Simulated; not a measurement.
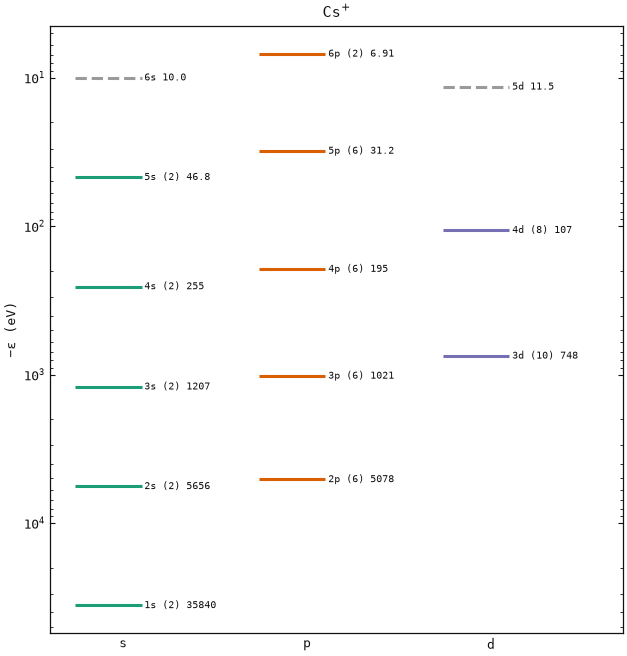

Fig. 1: The occupied levels and a few empty ones, on a logarithmic scale of binding energy, are drawn (occupations in brackets, empty levels dashed). The highest occupied level is 6p at −6.91 eV. The highest 3 occupied levels, from the top down, are 6p (−6.91 eV), 5p (−31.2 eV), 5s (−46.8 eV). The lowest empty level drawn is 5d at −11.5 eV, below the highest occupied one, so this filling isn't the aufbau one. The order isn't aufbau: the empty 5d and 6s levels lie under the highest occupied one.

**Run report: Cs⁺, atomic calculation**

System: Cs⁺ (Z = 55, 54 electrons) in the configuration [Kr] 4d8 5s2 5p6 6p2.
Method: scalar-relativistic Kohn-Sham, PBE, spin-unpolarised, spherical densities, finite nucleus (the in-house radial solver).

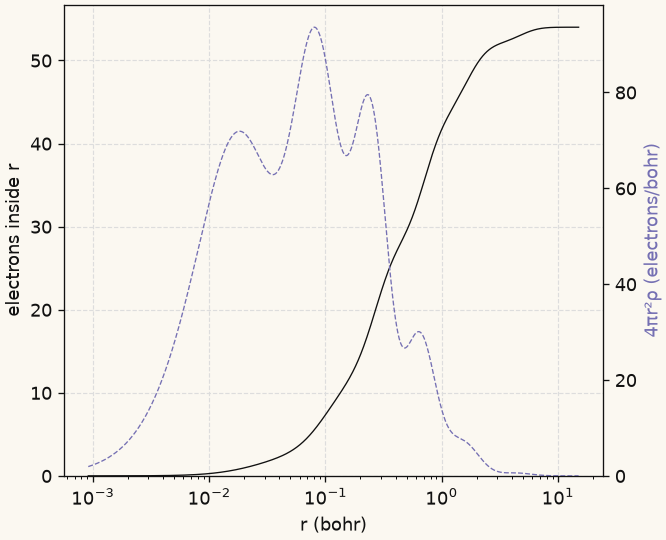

Fig. 2: The number of electrons inside radius r (solid) and the radial density 4πr²ρ (dashed). The count levels off at 54 electrons. Half of them lie within 0.408 bohr, 90 % within 1.82 bohr and 99 % within 5.59 bohr. The radial density has minima at 0.0354, 0.151 and 0.481 bohr, where the count stands at 2.0, 11.1 and 29.0; these part the shells that the density resolves.

Input and output of the run follow.

## Input
```
Z 55
configuration [Kr] 4d8 5s2 5p6 6p2 6s0 5d0
relativity scalar-relativistic
functional pbe,pbe
spin unpolarised
nucleus finite rms 4.8041 fm
c 137.035999084
```

Energies in input and log are in hartree, lengths in bohr (the nuclear radius in fm).

## The program's output
```
1s      1   2.0000       -1316.97424831
2s      1   2.0000        -207.86751054
2p      1   6.0000        -186.62931770
3s      1   2.0000         -44.34939616
3p      1   6.0000         -37.51455171
3d      1  10.0000         -27.49221143
4s      1   2.0000          -9.36926516
4p      1   6.0000          -7.15432790
4d      1   8.0000          -3.91454101
5s      1   2.0000          -1.71999956
5p      1   6.0000          -1.14539118
6p      1   2.0000          -0.25400290
6s      1   0.0000          -0.36784488
5d      1   0.0000          -0.42342530
Etot -7780.057638639274
Ekin 8197.193504853341
Encl -18763.223876228978
Eh 2976.2304881969962
Exc -190.25775546063352
err 9.42270535800514e-09
it 14
```

## Orbitals

| orbital | occupation | energy (eV) | ⟨r⟩ (bohr) | outer maximum (bohr) |
| --- | --- | --- | --- | --- |
| 1s | 2 | −35836.7 | 0.02611 | 0.0168 |
| 2s | 2 | −5656.4 | 0.1121 | 0.0949 |
| 2p | 6 | −5078.4 | 0.09821 | 0.0762 |
| 3s | 2 | −1206.8 | 0.2989 | 0.272 |
| 3p | 6 | −1020.8 | 0.2968 | 0.266 |
| 3d | 10 | −748.101 | 0.2732 | 0.220 |
| 4s | 2 | −254.951 | 0.6875 | 0.639 |
| 4p | 6 | −194.679 | 0.7282 | 0.668 |
| 4d | 8 | −106.520 | 0.8084 | 0.709 |
| 5s | 2 | −46.804 | 1.603 | 1.47 |
| 5p | 6 | −31.168 | 1.828 | 1.64 |
| 5d | 0 | −11.522 | 2.611 | 2.14 |
| 6s | 0 | −10.010 | 3.976 | 3.62 |
| 6p | 2 | −6.912 | 4.778 | 4.37 |

## Key numbers

- outcome: converged
- total energy: −7780.0576 hartree
- kinetic energy: 8197.1935 hartree
- electron–nucleus energy: −18763.2239 hartree
- Hartree energy: 2976.2305 hartree
- exchange–correlation energy: −190.257755 hartree
- radius at density 0.001 e/bohr³: 5.64 bohr
- SCF iterations: 14
- hardware: 1 CPU thread, shared host

The run behind this needed 0.17 s (wall time) on one thread (processor not recorded).
